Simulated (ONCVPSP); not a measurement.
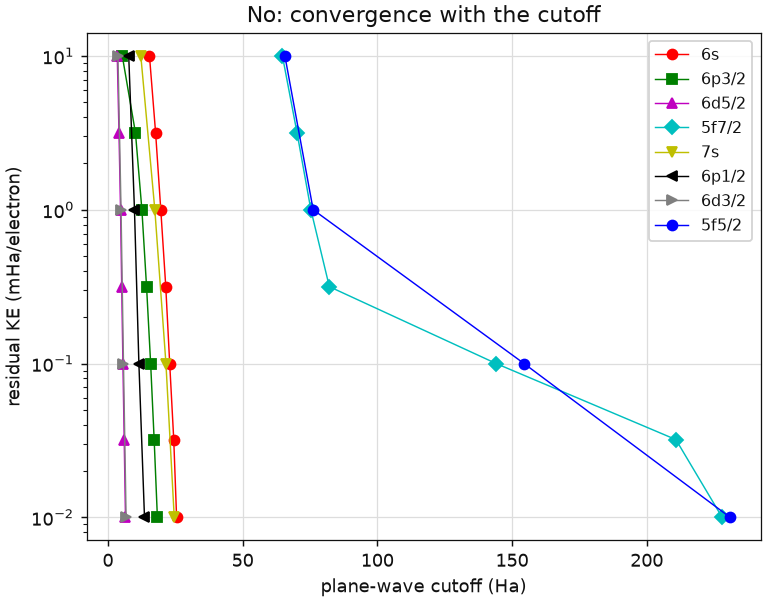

Residual kinetic energy of the pseudo-waves (the first of each channel, and further valence shells) beyond the plane-wave cutoff, as the generator prints it.

Input of ONCVPSP 4.0.1:

```
# ATOM AND REFERENCE CONFIGURATION
# atsym  z   nc   nv     iexc    psfile
  No 102.00   13    5  -001012      upf
#
#   n    l    f
    1    0    2.00
    2    0    2.00
    2    1    6.00
    3    0    2.00
    3    1    6.00
    3    2   10.00
    4    0    2.00
    4    1    6.00
    4    2   10.00
    4    3   14.00
    5    0    2.00
    5    1    6.00
    5    2   10.00
    5    3   13.00
    6    0    2.00
    6    1    6.00
    6    2    1.00
    7    0    2.00
#
# PSEUDOPOTENTIAL AND OPTIMIZATION
# lmax
    3
#
#   l,   rc,      ep,       ncon, nbas, qcut
    0    1.80    0.00    3    8    7.70
    1    2.25    0.00    3    7    6.70
    2    4.00    0.00    4    8    3.80
    3    1.10    0.00    4    8   12.70
#
# LOCAL POTENTIAL
# lloc, lpopt,  rc(5),   dvloc0
    4    5    0.80    0.00
#
# VANDERBILT-KLEINMAN-BYLANDER PROJECTORs
# l, nproj, debl
    0    2    2.30
    1    2    2.70
    2    2    3.00
    3    1    4.00
#
# MODEL CORE CHARGE
# icmod, fcfact, rcfact
    3    3.00    1.15
#
# LOG DERIVATIVE ANALYSIS
# epsh1, epsh2, depsh
   -4.00    5.00    0.02
#
# OUTPUT GRID
# rlmax, drl
    6.00    0.01
#
# TEST CONFIGURATIONS
# ncnf
    4
# nvcnf
#   n    l    f
    5
    5    3   14.00
    6    0    2.00
    6    1    6.00
    6    2    0.00
    7    0    2.00
#
    5
    5    3   14.00
    6    0    2.00
    6    1    6.00
    6    2    0.00
    7    0    1.00
#
    5
    5    3   14.00
    6    0    2.00
    6    1    6.00
    6    2    0.00
    7    0    0.00
#
    6
    5    3   14.00
    6    0    2.00
    6    1    6.00
    6    2    0.00
    7    0    1.00
    7    1    1.00
#
```

Run as:
```bash
oncvpspr.x < No.dat > No.out
```

Functional and relativity: LDA (Perdew-Wang 92), fully relativistic.

Q: Which cutoffs does the potential need for its occupied states?

A: 76 Ha for 1 mHa and 154 Ha for 0.1 mHa per electron. The first is set by 5f5/2.

Q: At which cutoff does each wave reach 1 mHa per electron?

A: 5f5/2: 76 Ha; 5f7/2: 75 Ha; 6s: 20 Ha; 7s: 17 Ha; 6p3/2: 13 Ha; 6p1/2: 9.9 Ha; 6d3/2: 4.9 Ha; 6d5/2: 4.7 Ha.

The potential isn't sound: its ghost test gives GHOST(-) flagged for s at -811.9 eV, p3/2 at -346.5 eV, d5/2 at -178.4 eV, p1/2 at -228.5 eV, d3/2 at -159.1 eV; GHOST(+) flagged for s at 177.9 eV.

Cost: the ONCVPSP run behind this needed 12 s (wall time) on one thread (processor not recorded).
